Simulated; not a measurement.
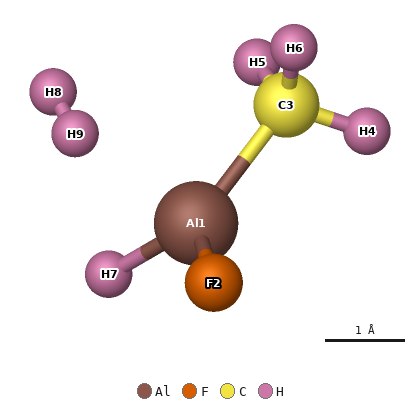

Fig. 1: The input geometry (ball-and-stick view, seen at a tilt; atoms are numbered from 1 in the order of the input). Sticks mark near contacts. Bond lengths as drawn: Al–C 1.95 Å, Al–F 1.66 Å, Al–H 1.59 Å, C–H 1.10 Å and H–H 0.74 Å.

# Molecular dynamics of CH6AlF (part 1 of 4)

The run: molecular dynamics of CH6AlF. Method and program: RKS r2SCAN-D4/6-31G*.

It belongs to a series of runs on one base structure; here: dynamics from the highest image of the converged band. Figures and captions count atoms from 1; the log counts them from 0 in places.

The program's output
```
Engine: dft, aarch64-unknown-linux-gnu
Functional definition: r2SCAN
  parameter k0 = 0.174
  parameter k1 = 0.065
  parameter a1 = 4.9479
  exchange = r2scan_x(k0 = k0, k1 = k1, a1 = a1)
  correlation = r2scan_c
775 factors; their error is unknown
mean field evaluation 1: about -10439.8841 eV, gradient 5.7e1 eV
mean field evaluation 2: about -10431.0602 eV, gradient 8.6e1 eV
mean field evaluation 4: about -10446.6080 eV, gradient 4.4e0 eV
mean field evaluation 8: about -10446.6228 eV, gradient 3.0e-2 eV
mean field -10446.62278186 eV, -383.9063062580 hartree, gradient 1.2e-5 eV, S^2 0.000000; 0 other end points of the search recorded, 0 dependent functions left out
the calculation of the forces begins
reference -10446.62279564 eV, -383.9063067644 hartree; 17, 17 occupied and 44, 44 virtual orbitals, 775 factors
md step     0: t =     0.00 fs  T =   100.0 K  F+E_penalty+E_count = -10446.65077517 eV  E_kin = 0.090482 eV  conserved = -10446.56029317 eV  (23 SCF iters)
these checks for a lower state are left out or cut short: starts, cluster_reference, orbital_swaps, neighbouring_geometries, increment
775 factors; their error is unknown
mean field evaluation 16: about -10446.6513 eV, gradient 4.3e-4 eV
mean field -10446.62104360 eV, -383.9062423781 hartree, gradient 1.4e-5 eV, S^2 0.000000; 0 other end points of the search recorded, 0 dependent functions left out
the calculation of the forces begins
reference -10446.62105738 eV, -383.9062428845 hartree; 17, 17 occupied and 44, 44 virtual orbitals, 775 factors
md step     1: t =     0.50 fs  T =    98.1 K  F+E_penalty+E_count = -10446.64903712 eV  E_kin = 0.088777 eV  conserved = -10446.56026057 eV  (28 SCF iters)
[... from here on the SCF iterations and repeated set-up lines of each step are left out, up to the last step ...]
md step     2: t =     1.00 fs  T =    92.9 K  F+E_penalty+E_count = -10446.64423701 eV  E_kin = 0.084064 eV  conserved = -10446.56017325 eV  (28 SCF iters)
md step     3: t =     1.50 fs  T =    85.8 K  F+E_penalty+E_count = -10446.63774575 eV  E_kin = 0.077676 eV  conserved = -10446.56006981 eV  (28 SCF iters)
md step     4: t =     2.00 fs  T =    78.7 K  F+E_penalty+E_count = -10446.63119103 eV  E_kin = 0.071202 eV  conserved = -10446.55998921 eV  (28 SCF iters)
md step     5: t =     2.50 fs  T =    72.8 K  F+E_penalty+E_count = -10446.62584545 eV  E_kin = 0.065890 eV  conserved = -10446.55995497 eV  (22 SCF iters)
md step     6: t =     3.00 fs  T =    68.8 K  F+E_penalty+E_count = -10446.62225233 eV  E_kin = 0.062284 eV  conserved = -10446.55996827 eV  (22 SCF iters)
md step     7: t =     3.50 fs  T =    66.5 K  F+E_penalty+E_count = -10446.62020596 eV  E_kin = 0.060196 eV  conserved = -10446.56000975 eV  (28 SCF iters)
md step     8: t =     4.00 fs  T =    65.2 K  F+E_penalty+E_count = -10446.61905366 eV  E_kin = 0.059003 eV  conserved = -10446.56005055 eV  (28 SCF iters)
md step     9: t =     4.50 fs  T =    64.2 K  F+E_penalty+E_count = -10446.61814596 eV  E_kin = 0.058077 eV  conserved = -10446.56006846 eV  (28 SCF iters)
md step    10: t =     5.00 fs  T =    63.1 K  F+E_penalty+E_count = -10446.61718048 eV  E_kin = 0.057119 eV  conserved = -10446.56006151 eV  (28 SCF iters)
md step    11: t =     5.50 fs  T =    62.1 K  F+E_penalty+E_count = -10446.61623887 eV  E_kin = 0.056192 eV  conserved = -10446.56004638 eV  (28 SCF iters)
md step    12: t =     6.00 fs  T =    61.3 K  F+E_penalty+E_count = -10446.61554047 eV  E_kin = 0.055499 eV  conserved = -10446.56004163 eV  (28 SCF iters)
md step    13: t =     6.50 fs  T =    60.9 K  F+E_penalty+E_count = -10446.61517008 eV  E_kin = 0.055121 eV  conserved = -10446.56004889 eV  (28 SCF iters)
md step    14: t =     7.00 fs  T =    60.8 K  F+E_penalty+E_count = -10446.61504982 eV  E_kin = 0.054997 eV  conserved = -10446.56005264 eV  (28 SCF iters)
md step    15: t =     7.50 fs  T =    60.9 K  F+E_penalty+E_count = -10446.61515788 eV  E_kin = 0.055119 eV  conserved = -10446.56003874 eV  (28 SCF iters)
md step    16: t =     8.00 fs  T =    61.6 K  F+E_penalty+E_count = -10446.61573098 eV  E_kin = 0.055720 eV  conserved = -10446.56001097 eV  (28 SCF iters)
md step    17: t =     8.50 fs  T =    63.2 K  F+E_penalty+E_count = -10446.61720545 eV  E_kin = 0.057215 eV  conserved = -10446.55999008 eV  (24 SCF iters)
md step    18: t =     9.00 fs  T =    66.2 K  F+E_penalty+E_count = -10446.61990445 eV  E_kin = 0.059906 eV  conserved = -10446.55999857 eV  (22 SCF iters)
md step    19: t =     9.50 fs  T =    70.3 K  F+E_penalty+E_count = -10446.62369343 eV  E_kin = 0.063648 eV  conserved = -10446.56004520 eV  (28 SCF iters)
md step    20: t =    10.00 fs  T =    74.8 K  F+E_penalty+E_count = -10446.62784107 eV  E_kin = 0.067722 eV  conserved = -10446.56011897 eV  (28 SCF iters)
md step    21: t =    10.50 fs  T =    78.5 K  F+E_penalty+E_count = -10446.63118697 eV  E_kin = 0.070994 eV  conserved = -10446.56019314 eV  (28 SCF iters)
md step    22: t =    11.00 fs  T =    79.9 K  F+E_penalty+E_count = -10446.63256069 eV  E_kin = 0.072325 eV  conserved = -10446.56023545 eV  (28 SCF iters)
md step    23: t =    11.50 fs  T =    78.5 K  F+E_penalty+E_count = -10446.63128982 eV  E_kin = 0.071068 eV  conserved = -10446.56022177 eV  (28 SCF iters)
md step    24: t =    12.00 fs  T =    74.5 K  F+E_penalty+E_count = -10446.62757761 eV  E_kin = 0.067428 eV  conserved = -10446.56014952 eV  (28 SCF iters)
md step    25: t =    12.50 fs  T =    69.1 K  F+E_penalty+E_count = -10446.62253489 eV  E_kin = 0.062489 eV  conserved = -10446.56004557 eV  (28 SCF iters)
md step    26: t =    13.00 fs  T =    63.9 K  F+E_penalty+E_count = -10446.61776254 eV  E_kin = 0.057806 eV  conserved = -10446.55995641 eV  (28 SCF iters)
md step    27: t =    13.50 fs  T =    60.5 K  F+E_penalty+E_count = -10446.61463591 eV  E_kin = 0.054713 eV  conserved = -10446.55992283 eV  (23 SCF iters)
md step    28: t =    14.00 fs  T =    59.4 K  F+E_penalty+E_count = -10446.61368201 eV  E_kin = 0.053728 eV  conserved = -10446.55995412 eV  (22 SCF iters)
md step    29: t =    14.50 fs  T =    60.1 K  F+E_penalty+E_count = -10446.61443352 eV  E_kin = 0.054409 eV  conserved = -10446.56002442 eV  (22 SCF iters)
md step    30: t =    15.00 fs  T =    61.6 K  F+E_penalty+E_count = -10446.61581622 eV  E_kin = 0.055723 eV  conserved = -10446.56009340 eV  (28 SCF iters)
md step    31: t =    15.50 fs  T =    62.6 K  F+E_penalty+E_count = -10446.61676426 eV  E_kin = 0.056632 eV  conserved = -10446.56013205 eV  (28 SCF iters)
md step    32: t =    16.00 fs  T =    62.5 K  F+E_penalty+E_count = -10446.61667667 eV  E_kin = 0.056543 eV  conserved = -10446.56013330 eV  (28 SCF iters)
md step    33: t =    16.50 fs  T =    61.3 K  F+E_penalty+E_count = -10446.61553651 eV  E_kin = 0.055429 eV  conserved = -10446.56010767 eV  (28 SCF iters)
md step    34: t =    17.00 fs  T =    59.3 K  F+E_penalty+E_count = -10446.61375404 eV  E_kin = 0.053682 eV  conserved = -10446.56007186 eV  (28 SCF iters)
md step    35: t =    17.50 fs  T =    57.3 K  F+E_penalty+E_count = -10446.61190221 eV  E_kin = 0.051862 eV  conserved = -10446.56004025 eV  (24 SCF iters)
md step    36: t =    18.00 fs  T =    55.8 K  F+E_penalty+E_count = -10446.61048663 eV  E_kin = 0.050466 eV  conserved = -10446.56002014 eV  (28 SCF iters)
md step    37: t =    18.50 fs  T =    55.1 K  F+E_penalty+E_count = -10446.60982894 eV  E_kin = 0.049818 eV  conserved = -10446.56001099 eV  (28 SCF iters)
md step    38: t =    19.00 fs  T =    55.3 K  F+E_penalty+E_count = -10446.61007930 eV  E_kin = 0.050073 eV  conserved = -10446.56000665 eV  (28 SCF iters)
md step    39: t =    19.50 fs  T =    56.7 K  F+E_penalty+E_count = -10446.61130906 eV  E_kin = 0.051306 eV  conserved = -10446.56000317 eV  (21 SCF iters)
md step    40: t =    20.00 fs  T =    59.2 K  F+E_penalty+E_count = -10446.61356528 eV  E_kin = 0.053559 eV  conserved = -10446.56000619 eV  (21 SCF iters)
md step    41: t =    20.50 fs  T =    62.7 K  F+E_penalty+E_count = -10446.61677906 eV  E_kin = 0.056750 eV  conserved = -10446.56002951 eV  (28 SCF iters)
md step    42: t =    21.00 fs  T =    66.8 K  F+E_penalty+E_count = -10446.62055865 eV  E_kin = 0.060478 eV  conserved = -10446.56008111 eV  (28 SCF iters)
md step    43: t =    21.50 fs  T =    70.7 K  F+E_penalty+E_count = -10446.62408171 eV  E_kin = 0.063934 eV  conserved = -10446.56014783 eV  (28 SCF iters)
md step    44: t =    22.00 fs  T =    73.1 K  F+E_penalty+E_count = -10446.62630425 eV  E_kin = 0.066106 eV  conserved = -10446.56019785 eV  (28 SCF iters)
md step    45: t =    22.50 fs  T =    73.2 K  F+E_penalty+E_count = -10446.62644621 eV  E_kin = 0.066244 eV  conserved = -10446.56020177 eV  (28 SCF iters)
md step    46: t =    23.00 fs  T =    71.0 K  F+E_penalty+E_count = -10446.62443919 eV  E_kin = 0.064285 eV  conserved = -10446.56015389 eV  (28 SCF iters)
md step    47: t =    23.50 fs  T =    67.4 K  F+E_penalty+E_count = -10446.62101762 eV  E_kin = 0.060941 eV  conserved = -10446.56007620 eV  (28 SCF iters)
md step    48: t =    24.00 fs  T =    63.4 K  F+E_penalty+E_count = -10446.61738680 eV  E_kin = 0.057382 eV  conserved = -10446.56000452 eV  (28 SCF iters)
md step    49: t =    24.50 fs  T =    60.4 K  F+E_penalty+E_count = -10446.61466575 eV  E_kin = 0.054695 eV  conserved = -10446.55997041 eV  (22 SCF iters)
md step    50: t =    25.00 fs  T =    59.0 K  F+E_penalty+E_count = -10446.61339109 eV  E_kin = 0.053404 eV  conserved = -10446.55998729 eV  (22 SCF iters)
md step    51: t =    25.50 fs  T =    58.9 K  F+E_penalty+E_count = -10446.61330399 eV  E_kin = 0.053259 eV  conserved = -10446.56004532 eV  (28 SCF iters)
md step    52: t =    26.00 fs  T =    59.0 K  F+E_penalty+E_count = -10446.61350589 eV  E_kin = 0.053391 eV  conserved = -10446.56011515 eV  (27 SCF iters)
md step    53: t =    26.50 fs  T =    58.3 K  F+E_penalty+E_count = -10446.61292036 eV  E_kin = 0.052760 eV  conserved = -10446.56016046 eV  (28 SCF iters)
md step    54: t =    27.00 fs  T =    56.0 K  F+E_penalty+E_count = -10446.61085855 eV  E_kin = 0.050702 eV  conserved = -10446.56015616 eV  (24 SCF iters)
md step    55: t =    27.50 fs  T =    52.3 K  F+E_penalty+E_count = -10446.60740098 eV  E_kin = 0.047297 eV  conserved = -10446.56010396 eV  (28 SCF iters)
md step    56: t =    28.00 fs  T =    47.9 K  F+E_penalty+E_count = -10446.60336418 eV  E_kin = 0.043332 eV  conserved = -10446.56003251 eV  (28 SCF iters)
md step    57: t =    28.50 fs  T =    44.1 K  F+E_penalty+E_count = -10446.59986125 eV  E_kin = 0.039883 eV  conserved = -10446.55997784 eV  (28 SCF iters)
md step    58: t =    29.00 fs  T =    41.8 K  F+E_penalty+E_count = -10446.59775311 eV  E_kin = 0.037794 eV  conserved = -10446.55995873 eV  (28 SCF iters)
md step    59: t =    29.50 fs  T =    41.3 K  F+E_penalty+E_count = -10446.59735616 eV  E_kin = 0.037387 eV  conserved = -10446.55996883 eV  (22 SCF iters)
md step    60: t =    30.00 fs  T =    42.6 K  F+E_penalty+E_count = -10446.59852751 eV  E_kin = 0.038538 eV  conserved = -10446.55998996 eV  (22 SCF iters)
md step    61: t =    30.50 fs  T =    45.2 K  F+E_penalty+E_count = -10446.60093684 eV  E_kin = 0.040927 eV  conserved = -10446.56001008 eV  (22 SCF iters)
md step    62: t =    31.00 fs  T =    48.9 K  F+E_penalty+E_count = -10446.60425692 eV  E_kin = 0.044227 eV  conserved = -10446.56002943 eV  (28 SCF iters)
md step    63: t =    31.50 fs  T =    53.2 K  F+E_penalty+E_count = -10446.60816845 eV  E_kin = 0.048114 eV  conserved = -10446.56005490 eV  (28 SCF iters)
md step    64: t =    32.00 fs  T =    57.7 K  F+E_penalty+E_count = -10446.61225793 eV  E_kin = 0.052167 eV  conserved = -10446.56009112 eV  (28 SCF iters)
md step    65: t =    32.50 fs  T =    61.7 K  F+E_penalty+E_count = -10446.61594516 eV  E_kin = 0.055810 eV  conserved = -10446.56013500 eV  (28 SCF iters)
md step    66: t =    33.00 fs  T =    64.5 K  F+E_penalty+E_count = -10446.61853229 eV  E_kin = 0.058358 eV  conserved = -10446.56017460 eV  (28 SCF iters)
md step    67: t =    33.50 fs  T =    65.4 K  F+E_penalty+E_count = -10446.61939590 eV  E_kin = 0.059204 eV  conserved = -10446.56019194 eV  (28 SCF iters)
md step    68: t =    34.00 fs  T =    64.2 K  F+E_penalty+E_count = -10446.61827088 eV  E_kin = 0.058099 eV  conserved = -10446.56017144 eV  (28 SCF iters)
md step    69: t =    34.50 fs  T =    61.2 K  F+E_penalty+E_count = -10446.61549179 eV  E_kin = 0.055381 eV  conserved = -10446.56011127 eV  (28 SCF iters)
md step    70: t =    35.00 fs  T =    57.4 K  F+E_penalty+E_count = -10446.61200669 eV  E_kin = 0.051974 eV  conserved = -10446.56003262 eV  (28 SCF iters)
md step    71: t =    35.50 fs  T =    54.2 K  F+E_penalty+E_count = -10446.60903803 eV  E_kin = 0.049064 eV  conserved = -10446.55997375 eV  (22 SCF iters)
md step    72: t =    36.00 fs  T =    52.5 K  F+E_penalty+E_count = -10446.60749336 eV  E_kin = 0.047526 eV  conserved = -10446.55996708 eV  (22 SCF iters)
md step    73: t =    36.50 fs  T =    52.5 K  F+E_penalty+E_count = -10446.60747634 eV  E_kin = 0.047462 eV  conserved = -10446.56001476 eV  (24 SCF iters)
md step    74: t =    37.00 fs  T =    53.2 K  F+E_penalty+E_count = -10446.60825711 eV  E_kin = 0.048171 eV  conserved = -10446.56008581 eV  (28 SCF iters)
md step    75: t =    37.50 fs  T =    53.7 K  F+E_penalty+E_count = -10446.60874330 eV  E_kin = 0.048605 eV  conserved = -10446.56013797 eV  (28 SCF iters)
md step    76: t =    38.00 fs  T =    53.0 K  F+E_penalty+E_count = -10446.60812825 eV  E_kin = 0.047984 eV  conserved = -10446.56014441 eV  (28 SCF iters)
md step    77: t =    38.50 fs  T =    51.1 K  F+E_penalty+E_count = -10446.60631119 eV  E_kin = 0.046206 eV  conserved = -10446.56010544 eV  (28 SCF iters)
md step    78: t =    39.00 fs  T =    48.5 K  F+E_penalty+E_count = -10446.60389948 eV  E_kin = 0.043856 eV  conserved = -10446.56004316 eV  (28 SCF iters)
md step    79: t =    39.50 fs  T =    46.3 K  F+E_penalty+E_count = -10446.60186795 eV  E_kin = 0.041880 eV  conserved = -10446.55998747 eV  (28 SCF iters)
md step    80: t =    40.00 fs  T =    45.5 K  F+E_penalty+E_count = -10446.60108939 eV  E_kin = 0.041127 eV  conserved = -10446.55996256 eV  (28 SCF iters)
md step    81: t =    40.50 fs  T =    46.4 K  F+E_penalty+E_count = -10446.60195434 eV  E_kin = 0.041977 eV  conserved = -10446.55997729 eV  (28 SCF iters)
md step    82: t =    41.00 fs  T =    48.9 K  F+E_penalty+E_count = -10446.60423649 eV  E_kin = 0.044215 eV  conserved = -10446.56002141 eV  (28 SCF iters)
md step    83: t =    41.50 fs  T =    52.1 K  F+E_penalty+E_count = -10446.60725708 eV  E_kin = 0.047186 eV  conserved = -10446.56007080 eV  (28 SCF iters)
md step    84: t =    42.00 fs  T =    55.4 K  F+E_penalty+E_count = -10446.61025537 eV  E_kin = 0.050153 eV  conserved = -10446.56010255 eV  (28 SCF iters)
md step    85: t =    42.50 fs  T =    58.2 K  F+E_penalty+E_count = -10446.61273348 eV  E_kin = 0.052623 eV  conserved = -10446.56011095 eV  (28 SCF iters)
md step    86: t =    43.00 fs  T =    60.2 K  F+E_penalty+E_count = -10446.61453856 eV  E_kin = 0.054428 eV  conserved = -10446.56011062 eV  (28 SCF iters)
md step    87: t =    43.50 fs  T =    61.4 K  F+E_penalty+E_count = -10446.61564594 eV  E_kin = 0.055525 eV  conserved = -10446.56012049 eV  (28 SCF iters)
md step    88: t =    44.00 fs  T =    61.6 K  F+E_penalty+E_count = -10446.61588466 eV  E_kin = 0.055742 eV  conserved = -10446.56014240 eV  (28 SCF iters)
md step    89: t =    44.50 fs  T =    60.5 K  F+E_penalty+E_count = -10446.61491597 eV  E_kin = 0.054759 eV  conserved = -10446.56015696 eV  (28 SCF iters)
md step    90: t =    45.00 fs  T =    57.9 K  F+E_penalty+E_count = -10446.61252348 eV  E_kin = 0.052382 eV  conserved = -10446.56014115 eV  (28 SCF iters)
md step    91: t =    45.50 fs  T =    54.0 K  F+E_penalty+E_count = -10446.60895642 eV  E_kin = 0.048867 eV  conserved = -10446.56008992 eV  (25 SCF iters)
md step    92: t =    46.00 fs  T =    49.7 K  F+E_penalty+E_count = -10446.60500944 eV  E_kin = 0.044988 eV  conserved = -10446.56002126 eV  (28 SCF iters)
md step    93: t =    46.50 fs  T =    46.2 K  F+E_penalty+E_count = -10446.60174672 eV  E_kin = 0.041781 eV  conserved = -10446.55996582 eV  (22 SCF iters)
md step    94: t =    47.00 fs  T =    44.3 K  F+E_penalty+E_count = -10446.60002872 eV  E_kin = 0.040079 eV  conserved = -10446.55994974 eV  (21 SCF iters)
md step    95: t =    47.50 fs  T =    44.3 K  F+E_penalty+E_count = -10446.60010417 eV  E_kin = 0.040122 eV  conserved = -10446.55998172 eV  (21 SCF iters)
md step    96: t =    48.00 fs  T =    45.8 K  F+E_penalty+E_count = -10446.60147539 eV  E_kin = 0.041427 eV  conserved = -10446.56004818 eV  (28 SCF iters)
md step    97: t =    48.50 fs  T =    47.5 K  F+E_penalty+E_count = -10446.60311487 eV  E_kin = 0.042997 eV  conserved = -10446.56011745 eV  (28 SCF iters)
md step    98: t =    49.00 fs  T =    48.4 K  F+E_penalty+E_count = -10446.60396056 eV  E_kin = 0.043807 eV  conserved = -10446.56015368 eV  (28 SCF iters)
md step    99: t =    49.50 fs  T =    47.9 K  F+E_penalty+E_count = -10446.60347016 eV  E_kin = 0.043334 eV  conserved = -10446.56013596 eV  (28 SCF iters)
md step   100: t =    50.00 fs  T =    46.3 K  F+E_penalty+E_count = -10446.60193424 eV  E_kin = 0.041861 eV  conserved = -10446.56007351 eV  (28 SCF iters)
md step   101: t =    50.50 fs  T =    44.6 K  F+E_penalty+E_count = -10446.60032447 eV  E_kin = 0.040321 eV  conserved = -10446.56000333 eV  (28 SCF iters)
md step   102: t =    51.00 fs  T =    43.9 K  F+E_penalty+E_count = -10446.59972504 eV  E_kin = 0.039758 eV  conserved = -10446.55996670 eV  (28 SCF iters)
md step   103: t =    51.50 fs  T =    45.0 K  F+E_penalty+E_count = -10446.60070766 eV  E_kin = 0.040727 eV  conserved = -10446.55998048 eV  (22 SCF iters)
md step   104: t =    52.00 fs  T =    47.6 K  F+E_penalty+E_count = -10446.60307284 eV  E_kin = 0.043044 eV  conserved = -10446.56002849 eV  (28 SCF iters)
md step   105: t =    52.50 fs  T =    50.9 K  F+E_penalty+E_count = -10446.60608881 eV  E_kin = 0.046010 eV  conserved = -10446.56007847 eV  (28 SCF iters)
md step   106: t =    53.00 fs  T =    54.0 K  F+E_penalty+E_count = -10446.60898088 eV  E_kin = 0.048875 eV  conserved = -10446.56010613 eV  (28 SCF iters)
md step   107: t =    53.50 fs  T =    56.6 K  F+E_penalty+E_count = -10446.61130593 eV  E_kin = 0.051198 eV  conserved = -10446.56010806 eV  (28 SCF iters)
md step   108: t =    54.00 fs  T =    58.5 K  F+E_penalty+E_count = -10446.61301606 eV  E_kin = 0.052919 eV  conserved = -10446.56009695 eV  (28 SCF iters)
md step   109: t =    54.50 fs  T =    59.9 K  F+E_penalty+E_count = -10446.61426697 eV  E_kin = 0.054177 eV  conserved = -10446.56009007 eV  (28 SCF iters)
md step   110: t =    55.00 fs  T =    60.8 K  F+E_penalty+E_count = -10446.61515396 eV  E_kin = 0.055057 eV  conserved = -10446.56009736 eV  (24 SCF iters)
md step   111: t =    55.50 fs  T =    61.3 K  F+E_penalty+E_count = -10446.61555860 eV  E_kin = 0.055443 eV  conserved = -10446.56011543 eV  (28 SCF iters)
md step   112: t =    56.00 fs  T =    60.9 K  F+E_penalty+E_count = -10446.61520309 eV  E_kin = 0.055074 eV  conserved = -10446.56012921 eV  (28 SCF iters)
md step   113: t =    56.50 fs  T =    59.4 K  F+E_penalty+E_count = -10446.61388822 eV  E_kin = 0.053768 eV  conserved = -10446.56012038 eV  (28 SCF iters)
md step   114: t =    57.00 fs  T =    57.1 K  F+E_penalty+E_count = -10446.61176817 eV  E_kin = 0.051686 eV  conserved = -10446.56008249 eV  (28 SCF iters)
```

The r2SCAN-D4/6-31G* dynamics run behind this (9 atoms in its input) needed 9.7 min on one thread of Arm Neoverse V2, with a peak memory of 0.12 GiB. Command: `dft run input.yaml --threads 1 --pin off --max-ram 2048MiB --backend cpu --events-out ev --progress --plain --runs-dir out`. The host was shared, so the time is rough. The program was a development build.
